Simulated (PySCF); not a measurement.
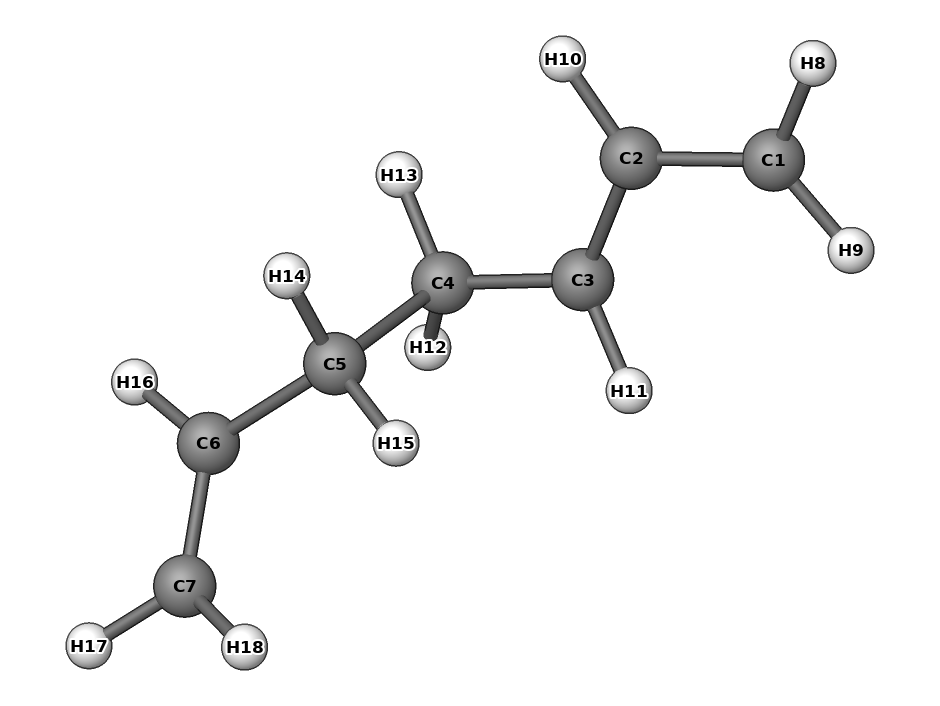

The questions are on isotropic NMR shieldings of the H atoms. The species has charge +1 and is a spin singlet. Geometry: a frame of a GFN2-xTB molecular-dynamics simulation, not a minimum. Method: GIAO PBE0/pcSseg-1 NMR shielding, non-relativistic, gas phase (PySCF 2.14.0).

Give the isotropic NMR shieldings of the H atoms atom by atom.

| atom | σ (ppm) |
| --- | --- |
| H8 | 22.21 |
| H9 | 22.82 |
| H10 | 23.52 |
| H11 | 22.17 |
| H12 | 28.28 |
| H13 | 28.05 |
| H14 | 29.24 |
| H15 | 29.02 |
| H16 | 24.58 |
| H17 | 25.81 |
| H18 | 25.76 |

The PBE0/pcSseg-1 NMR shielding run behind this (18 atoms in its input) took 58 s on one thread (processor not recorded).
